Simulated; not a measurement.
# The germanene monolayer between two gates

Aim: charge, voltage and capacitance of the germanene monolayer in a field-effect set-up.

Method: plane-wave DFT, PBE-D3(BJ), built-in PAW, in the first sound run; inputs show where later runs differ.

**1. The structure**

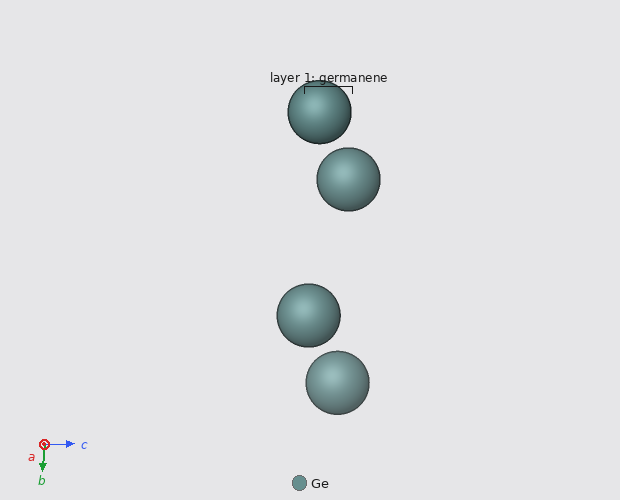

Start, viewed from the side, with the c axis across the page; germanium teal. 1×2×1 cells are drawn.

The cell holds 2 atoms: 2 Ge. Its edges and angles: a = 4.060 Å, b = 4.060 Å, c = 32.390 Å, α = 90.0°, β = 90.0°, γ = 120.0°. Vacuum lies along c.

As a file:

```cif
data_structure
_symmetry_space_group_name_H-M 'P 1'
_symmetry_Int_Tables_number 1
_cell_length_a 4.0600
_cell_length_b 4.0600
_cell_length_c 32.3900
_cell_angle_alpha 90.000
_cell_angle_beta 90.000
_cell_angle_gamma 120.000
_cell_volume 462.37
loop_
_atom_site_label
_atom_site_type_symbol
_atom_site_fract_x
_atom_site_fract_y
_atom_site_fract_z
_atom_site_occupancy
Ge1 Ge 0.66667 0.33333 0.48935 1
Ge2 Ge 0.33333 0.66667 0.51065 1
```

**2. Relaxing the slab**

The starting cell is a guess, so the in-plane lattice and the atoms are relaxed first, with the slab cut off from its images along the normal.

File input.yaml:

```yaml
crystal:
  lattice:
    - [4.06, 0.0, 0.0]
    - [-2.03, 3.5160631394, 0.0]
    - [0.0, 0.0, 32.3899999992]
  atoms:
    - { symbol: Ge, position: [0.6666666667, 0.3333333333, 0.4893485644] }
    - { symbol: Ge, position: [0.3333333333, 0.6666666667, 0.5106514356] }
  periodic: [true, true, false]
kpoints:
  mp_grid: { grid: [12, 12, 1] }
hamiltonian:
  xc: pbe
  dispersion: d3bj
scf:
  occupations: { method: fermi_dirac, width: 0.05 }
  convergence: { dr2_threshold: 1.0e-09 }
relax:
  f_tol: 0.004
  max_steps: 90
  cell: {}
output:
  write_potential: true
  write_density: true
  volumetric_format: npy
```

The run is started by

```bash
$ dft run input.yaml --threads 8 --pin off --max-ram 12288MiB --backend cpu --events-out ev --progress --plain --runs-dir out
```

Numbers of over 12 decimals in the logs are rounded to 6 here.

What it wrote:

```text
Warning: relax.cell: scf.convergence.dr2_threshold = 1e-9 eV is looser than the 1.75014723173e-10 eV advised for a relaxation that steers and ends on the stress (1e-10 eV for each atom of the cell: 2, times the square of relax.cell.stress_2d_tol = 0.05 N/m over 10.7 Å (the atoms' height at the walk's start and 5 Å past either face), 4.677e-2 GPa, over a crystal's default 0.05). What an SCF threshold leaves in a stress goes as its square root, and in the free energy as the threshold itself, and one threshold admits the most on a small cell: [figures from the program's tests cut] Set scf.convergence.dr2_threshold to 1.75014723173e-10 eV or tighter. [rest of the remark cut]
Engine: dft, aarch64-unknown-linux-gnu
Pseudopotentials: kind: paw
Pseudopotential: Ge, paw, valence charge 14, recommended cutoff 420 eV (normal), Ge.paw
Functional definition: PBE
  parameter kappa = 0.804
  parameter beta = 0.066725
  exchange = pbe_x(kappa = kappa, mu = beta*pi^2/3)
  correlation = pbe_c(beta = beta)
Crystal: 2 atoms, lattice volume = 462.374 Å³
Basis set: ecut = 420 eV, 9025 PW (Γ), exchange–correlation on 60×60×450 points (8 copies of the dense FFT grid, shifted against one another)
Bands: 18, of which v1, the nominal top of the filled ones, is band 14 counted from 1 (13 counted from 0)
Symmetry: 12 space group operations
Space group: P-3m1 (ITA 164), of the structure as read, at distance tolerance 7.7e-5 Å
k-points: 19 of 144
Non-local potential: Ge, projectors of the file, l = 0: 2, l = 1: 2, l = 2: 3, l = 3: 1
PAW form: soft (Blöchl's): semilocal exchange-correlation on the pseudo side does not see the compensation charge
PAW one-centre angular grid: Ge, 590 points (default); XC on 64 Gauss nodes
Initial density: superposition of atomic densities (neutral atoms: chi_scale 0, normalization atom), corrected by the library's trained network
Initial wavefunctions: pseudopotential atomic-orbital guess
Functional: x = pbe(κ = 0.804, μ = 0.219515), c = pbe(β = 0.066725)
SCF iter   1: F=—  HF=-8589.314111 eV  |F-HF|=—  |Δ(HF+E_count)|=         —  Δρ=7.25e-4  dr2=3.59e-3  ethr=1.77e-3  ⟨swp⟩=8.6  Hψ=2050  notcnv=0
preconditioner: auto → LDOS  [metal: Δε(μ)=0.467 eV  Ē_g=8.392 eV  σ=0.050 eV  W_gap=0.50  n_scr=16 (ndim 8)  ℏωp=4.9 eV  f_vac=0.844  D(μ)=0.28/eV (n_scr^D=2)  β→1.0]
SCF iter   2: F=—  HF=-8589.312673 eV  |F-HF|=—  |Δ(HF+E_count)|=   1.44e-3  Δρ=3.76e-4  dr2=4.98e-4  ethr=1.28e-5  ⟨swp⟩=3.1  Hψ=957  notcnv=0
SCF iter   3: F=—  HF=-8589.312506 eV  |F-HF|=—  |Δ(HF+E_count)|=   1.67e-4  Δρ=9.80e-5  dr2=4.95e-5  ethr=1.78e-6  ⟨swp⟩=2.6  Hψ=668  notcnv=0
SCF iter   4: F=—  HF=-8589.312498 eV  |F-HF|=—  |Δ(HF+E_count)|=   7.88e-6  Δρ=2.57e-5  dr2=2.51e-6  ethr=1.77e-7  ⟨swp⟩=3.0  Hψ=687  notcnv=0
SCF iter   5: F=—  HF=-8589.312492 eV  |F-HF|=—  |Δ(HF+E_count)|=   6.45e-6  Δρ=5.03e-6  dr2=9.58e-8  ethr=8.95e-9  ⟨swp⟩=3.6  Hψ=870  notcnv=0
SCF iter   6: F=—  HF=-8589.312492 eV  |F-HF|=—  |Δ(HF+E_count)|=   1.76e-7  Δρ=1.64e-6  dr2=9.85e-9  ethr=3.42e-10  ⟨swp⟩=2.7  Hψ=632  notcnv=0
SCF iter   7: F=-8589.312492 eV  HF=-8589.312492 eV  |F-HF|=2.10e-9  |Δ(HF+E_count)|=   2.12e-8  Δρ=1.98e-7  dr2=1.86e-10  ethr=3.57e-12  ⟨swp⟩=8.8  Hψ=2623  notcnv=0
SCF 1 converged in 7 iterations: F = -8589.312492 eV  dr2 = 1.86e-10
  greatest PAW one-centre occupation: 0.998 electrons in one spin orbital (limit 2), on the Ge atom at site 1 (counted from 0), in its partial waves of l = 2
relax step   1: F+E_penalty+E_count = -8589.31249203 eV  Δ(F+E_penalty+E_count) = +0.000e0 eV  max|allowed force component| = 6.594e-2 eV/Å  Δτ_max = 0.0000 Å  P = -0.649 N/m  Ω = 462.374 Å³  fix = [c, alpha, beta]  reactions: c -0.000 N/m  (7 SCF iters, accepted)
Crystal: 2 atoms, lattice volume = 457.871 Å³
Basis set: ecut = 420 eV, 8989 PW (Γ), exchange–correlation on 60×60×450 points (8 copies of the dense FFT grid, shifted against one another)
Initial density: handed on by an earlier stage of this run
Initial wavefunctions: those handed on with the density
iter 1 solved again at ethr=9.02e-7 eV; its pass at ethr=3.10e-3 eV (dr2=2.53e-4 eV) is discarded
SCF iter   1: F=—  HF=-8589.316931 eV  |F-HF|=—  |Δ(HF+E_count)|=         —  Δρ=1.73e-4  dr2=2.67e-4  ethr=9.02e-7  ⟨swp⟩=3.2  Hψ=2184  notcnv=0
preconditioner: auto → LDOS  [metal: Δε(μ)=0.455 eV  Ē_g=8.455 eV  σ=0.050 eV  W_gap=0.50  n_scr=16 (ndim 8)  ℏωp=4.9 eV  f_vac=0.840  D(μ)=0.28/eV (n_scr^D=2)  β→1.0]
SCF iter   2: F=—  HF=-8589.316874 eV  |F-HF|=—  |Δ(HF+E_count)|=   5.65e-5  Δρ=9.16e-5  dr2=6.59e-5  ethr=9.02e-7  ⟨swp⟩=3.0  Hψ=691  notcnv=0
SCF iter   3: F=—  HF=-8589.316881 eV  |F-HF|=—  |Δ(HF+E_count)|=   7.20e-6  Δρ=1.50e-5  dr2=1.12e-6  ethr=2.35e-7  ⟨swp⟩=2.9  Hψ=649  notcnv=0
SCF iter   4: F=—  HF=-8589.316874 eV  |F-HF|=—  |Δ(HF+E_count)|=   7.53e-6  Δρ=3.66e-6  dr2=4.12e-8  ethr=4.00e-9  ⟨swp⟩=3.1  Hψ=701  notcnv=0
SCF iter   5: F=—  HF=-8589.316874 eV  |F-HF|=—  |Δ(HF+E_count)|=   1.81e-8  Δρ=1.12e-6  dr2=3.40e-9  ethr=1.47e-10  ⟨swp⟩=3.3  Hψ=778  notcnv=0
SCF iter   6: F=-8589.316874 eV  HF=-8589.316874 eV  |F-HF|=1.32e-9  |Δ(HF+E_count)|=   1.29e-8  Δρ=2.22e-7  dr2=1.35e-10  ethr=3.57e-12  ⟨swp⟩=9.5  Hψ=2131  notcnv=0
SCF 2 converged in 6 iterations: F = -8589.316874 eV  dr2 = 1.35e-10
relax step   2: F+E_penalty+E_count = -8589.31687377 eV  Δ(F+E_penalty+E_count) = -4.382e-3 eV  max|allowed force component| = 4.118e-2 eV/Å  Δτ_max = 0.0003 Å  P = -0.334 N/m  Ω = 457.871 Å³  energy of the carried Pulay correction = +7.100e-5 eV  fix = [c, alpha, beta]  reactions: c -0.000 N/m  (6 SCF iters, accepted)
Crystal: 2 atoms, lattice volume = 453.425 Å³
Basis set: ecut = 420 eV, 8905 PW (Γ), exchange–correlation on 60×60×450 points (8 copies of the dense FFT grid, shifted against one another)
iter 1 solved again at ethr=7.84e-7 eV; its pass at ethr=3.10e-3 eV (dr2=2.19e-4 eV) is discarded
SCF iter   1: F=—  HF=-8589.318445 eV  |F-HF|=—  |Δ(HF+E_count)|=         —  Δρ=1.90e-4  dr2=2.31e-4  ethr=7.84e-7  ⟨swp⟩=3.2  Hψ=2209  notcnv=0
preconditioner: auto → LDOS  [metal: Δε(μ)=0.455 eV  Ē_g=8.509 eV  σ=0.050 eV  W_gap=0.50  n_scr=16 (ndim 8)  ℏωp=4.9 eV  f_vac=0.840  D(μ)=0.28/eV (n_scr^D=2)  β→1.0]
SCF iter   2: F=—  HF=-8589.318416 eV  |F-HF|=—  |Δ(HF+E_count)|=   2.84e-5  Δρ=8.71e-5  dr2=5.57e-5  ethr=7.84e-7  ⟨swp⟩=2.3  Hψ=620  notcnv=0
SCF iter   3: F=—  HF=-8589.318423 eV  |F-HF|=—  |Δ(HF+E_count)|=   6.96e-6  Δρ=1.60e-5  dr2=1.26e-6  ethr=1.99e-7  ⟨swp⟩=3.1  Hψ=676  notcnv=0
SCF iter   4: F=—  HF=-8589.318417 eV  |F-HF|=—  |Δ(HF+E_count)|=   5.94e-6  Δρ=3.47e-6  dr2=3.61e-8  ethr=4.49e-9  ⟨swp⟩=3.0  Hψ=687  notcnv=0
SCF iter   5: F=—  HF=-8589.318417 eV  |F-HF|=—  |Δ(HF+E_count)|=   3.76e-8  Δρ=1.01e-6  dr2=2.70e-9  ethr=1.29e-10  ⟨swp⟩=3.4  Hψ=807  notcnv=0
SCF iter   6: F=-8589.318417 eV  HF=-8589.318417 eV  |F-HF|=1.09e-9  |Δ(HF+E_count)|=   9.17e-9  Δρ=2.02e-7  dr2=1.10e-10  ethr=3.57e-12  ⟨swp⟩=9.7  Hψ=2096  notcnv=0
SCF 3 converged in 6 iterations: F = -8589.318417 eV  dr2 = 1.10e-10
relax step   3: F+E_penalty+E_count = -8589.31841708 eV  Δ(F+E_penalty+E_count) = -1.543e-3 eV  max|allowed force component| = 1.122e-2 eV/Å  Δτ_max = 0.0036 Å  P = +0.020 N/m  Ω = 453.425 Å³  energy of the carried Pulay correction = +1.418e-4 eV  fix = [c, alpha, beta]  reactions: c +0.000 N/m  (6 SCF iters, accepted)
[...]
relax step   4: F+E_penalty+E_count = -8589.31843272 eV  Δ(F+E_penalty+E_count) = -1.564e-5 eV  max|allowed force component| = 1.909e-3 eV/Å  Δτ_max = 0.0016 Å  P = +0.001 N/m  Ω = 453.543 Å³  energy of the carried Pulay correction = +1.399e-4 eV  fix = [c, alpha, beta]  reactions: c +0.000 N/m  (5 SCF iters, accepted)
Basis set: ecut = 420 eV, 8905 PW (Γ), exchange–correlation on 54×54×450 points (8 copies of the dense FFT grid, shifted against one another)
Initial wavefunctions: pseudopotential atomic-orbital guess (no wavefunctions were taken with the density)
iter 1 solved again at ethr=1.97e-7 eV; its pass at ethr=3.10e-3 eV (dr2=5.52e-5 eV) is discarded
SCF iter   1: F=—  HF=-8589.318343 eV  |F-HF|=—  |Δ(HF+E_count)|=         —  Δρ=4.08e-6  dr2=2.10e-8  ethr=1.97e-7  ⟨swp⟩=4.9  Hψ=3307  notcnv=0
eigensolver tolerance schedule: the retry pair's looser diagonalisation over-reported the residual by 2629.33 of it (diagonalisation noise at 0.20 of the residual, at the tolerance the schedule requests for it); recorded, not acted on — ethr = c·dr2/N_el stays at c = 1.0e-1
SCF iter   2: F=—  HF=-8589.318294 eV  |F-HF|=—  |Δ(HF+E_count)|=   4.92e-5  Δρ=2.06e-6  dr2=1.12e-8  ethr=7.50e-11  ⟨swp⟩=3.9  Hψ=944  notcnv=0
SCF iter   3: F=—  HF=-8589.318294 eV  |F-HF|=—  |Δ(HF+E_count)|=   1.08e-8  Δρ=8.59e-7  dr2=2.21e-9  ethr=4.02e-11  ⟨swp⟩=2.1  Hψ=613  notcnv=0
SCF iter   4: F=-8589.318294 eV  HF=-8589.318294 eV  |F-HF|=5.40e-10  |Δ(HF+E_count)|=   3.13e-9  Δρ=1.75e-7  dr2=1.09e-10  ethr=3.57e-12  ⟨swp⟩=15.7  Hψ=2674  notcnv=0
SCF 5 converged in 4 iterations: F = -8589.318294 eV  dr2 = 1.09e-10
relax step   5: F+E_penalty+E_count = -8589.31829381 eV  Δ(F+E_penalty+E_count) = +1.389e-4 eV  max|allowed force component| = 1.888e-3 eV/Å  Δτ_max = 0.0000 Å  P = +0.001 N/m  Ω = 453.543 Å³  fix = [c, alpha, beta]  reactions: c +0.000 N/m  stress off target by 9.76e-4 N/m on what of the cell is left free  SCF on the basis re-selected at this cell (its energy is not comparable with the rows above)  (4 SCF iters)
basis re-selected at this cell: Δ(F+E_penalty+E_count) = +1.389e-4 eV, ΔP = +0.000 N/m vs the last step (what re-selecting the basis moved, of the pressure what is left beyond the Pulay correction that the steps carried, after the strain that the cell walked since its last selection, with what the two solves' SCF thresholds leave and, on support functions, any second-order correction that the steps lacked; it is no measure of the basis error at this ecutwfc). The dense FFT grid was sized anew with the basis: this SCF ran on 27×27×225 points, the steps before it on 30×30×225, so part of this shift can come from that change (see relax.cell in the input reference). [rest of the remark cut]
SCF converged after 4 iterations
Free energy (F): -8589.318294 eV
Harris-Foulkes:  -8589.318294 eV  (|F-HF|=5.40e-10)
Internal energy: -8589.316358 eV  (E = F + TS)
E sigma→0 (E₀):  -8589.317326 eV
Entropy (-TS):   -0.001936 eV (-0.968 meV/atom)
Fermi energy:    -4.465086 eV
--- Per-component energies (eV) ---
  E_band       = -651.409722
  E_kinetic    = 220.272982
  E_local      = -42444.020109  (includes V_loc(G=0)·N_el)
  E_nonlocal   = 834.370911
  E_hartree    = 20742.746382
  E_xc         = -149.595334
  E_vxc        = -126.906380  (∫ρ·V_xc dr)
  E_paw        = -4036.834874  (= ΣΔE_a)
  E_vpaw       = -620.620476  (= ΣTr[D̂ρ^β])
  E_aug_tail   = 0.000632  (compensation charges beyond the density's cutoff)
  E_ewald      = 16244.051548
  E_disp       = -0.308496  (pairwise vdW)
  E_smearing   = -0.001936  (= −TS)
  E_closure    = 0.000000  (closes the sum)
  Σ components = -8589.318294   (vs F -8589.318294, Δ=0.00e0)
--- Forces (eV/Å), atoms counted from 1 ---
  atom   1  Ge     0.00000000     0.00000000     0.00188761
  atom   2  Ge     0.00000000     0.00000000    -0.00188761
  max |Σ_I F_I| component: 0.00e0 eV/Å
--- 2D stress c σ (N/m, compression-positive) ---
        0.000976       0.000000      -0.000000
       -0.000000       0.000976      -0.000000
       -0.000000      -0.000000       0.000000
  P = ½ c Tr σ = 0.0010 N/m
--- Band table (eV; the first three rows and the last of 19) ---
  k-point 0: bands = [... 10 lower, -15.7746, -7.9977, -4.9004, -4.9004, -3.8621, -2.1636, -0.5528, -0.5528]
  k-point 1: bands = [... 10 lower, -15.6978, -8.0479, -5.7683, -5.0612, -3.0010, -2.1267, -0.6500, -0.2603]
  k-point 2: bands = [... 10 lower, -15.4694, -8.4300, -6.5493, -5.4306, -2.4179, -2.0573, -0.3752, 0.0923]
  k-point 18: bands = [... 10 lower, -12.7017, -12.7017, -8.2089, -4.4651, -4.4651, -0.0545, 1.8735, 1.8735]
  the weakly bound empty levels are not read free of the cell's end (no_gap_told)
--- Relaxed structure (4 steps of the walk, 4 accepted, 1 SCFs on fresh bases) ---
  F+E_penalty+E_count = -8589.31829381 eV   max|allowed force component| = 1.888e-3 eV/Å   (the final SCF, on the basis selected at the relaxed cell)
  cell:  # Å, volume = 453.5430 Å³
    - [4.021041, 0, 0]
    - [-2.010520, 3.482323, 0]
    - [0, 0, 32.3899999992]
  atoms:
    - { symbol: Ge, position: [0.666667, 0.333333, 0.489417] }
    - { symbol: Ge, position: [0.333333, 0.666667, 0.510583] }
```

Run time: 11 s. Hardware: 8 threads of Arm Neoverse N1, shared host; peak memory 0.95 GiB.

Step by step:

```tsv
step	energy less that of the first step (eV)	largest force component (eV/Å)	volume (Å³)
1	0.0000	0.0659	462.37
2	-0.0044	0.0412	457.87
3	-0.0059	0.0112	453.42
4	-0.0059	0.0019	453.54
5*	-0.0058	0.0019	453.54
```

Relaxation steps marked * repeat the geometry before them on a plane-wave basis chosen anew for their cell, so energy and pressure can jump there.

Forces are held to the 12 operations that the run works with; a distortion that breaks them can't arise in this run.

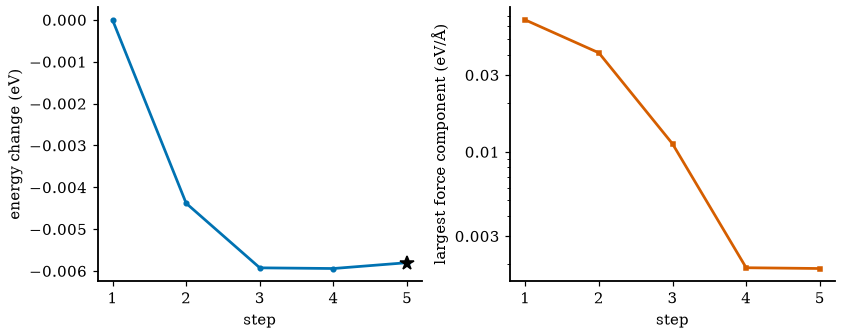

Energy and largest force along the relaxation. Stars mark steps on a basis chosen anew.

```tsv
cell as run	before	after	change
a (Å)	4.060	4.021	-1.0 %
b (Å)	4.060	4.021	-1.0 %
```

The relaxed structure:

```
Ge
1.0
     4.02104    0.00000    0.00000
    -2.01052    3.48232    0.00000
     0.00000    0.00000   32.39000
Ge
2
Direct
  0.66667 0.33333 0.48942
  0.33333 0.66667 0.51058
```

Numbers from this step:

```
energy at zero smearing : -8589.3173 eV
```

The lattice constant a goes from 4.060 to 4.021 Å.

(Continued in part 2 of 4.)

[Logs are printed without paths, hosts, clocks, repeated set-up lines and the standing remarks that a program may print on its own settings, such as how far it seeks lower states.]

[Hosts, paths, dates, database ids (printed as entryN), source tags and the programs' standing remarks are cut or masked in the printed files.]

[Maps of the electrostatic potential energy from the program leave out the sawtooth potential of an applied field or a dipole correction, so their vacuum need not be flat; planar profiles and work functions include it.]
